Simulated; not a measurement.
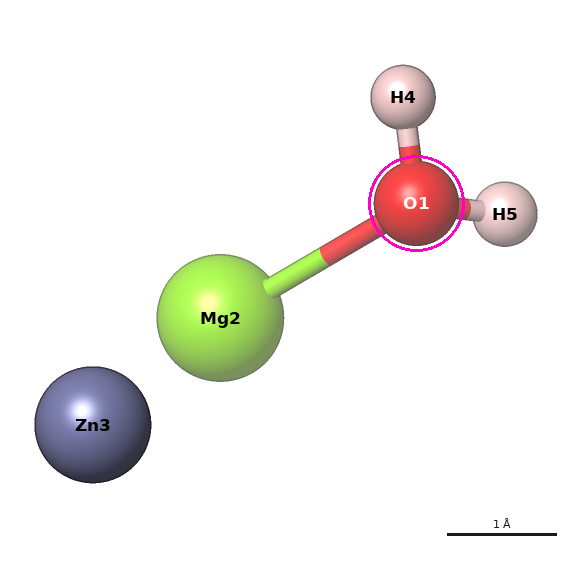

Orthographic view. Distant atoms are faded towards the background colour. The computed structure is the end point of a PBE-D4/def2-SVP optimisation. No frequency run is at hand to confirm it as a minimum.

Name the neighbours of the circled atom.

The circled atom is O1; it is bonded to Mg2, H4, H5.

Which two atoms are farthest apart in space?

Zn3 and H5, 4.84 Å.

Which atom is nearest the viewer?

Zn3, 1.7 Å in front of the mean position.

Run time: the calculation behind this (5 atoms in its input) took 11 s of wall time on 2 threads of Intel Xeon 6975P-C. The host was shared, so the time is rough. The program was a development build.
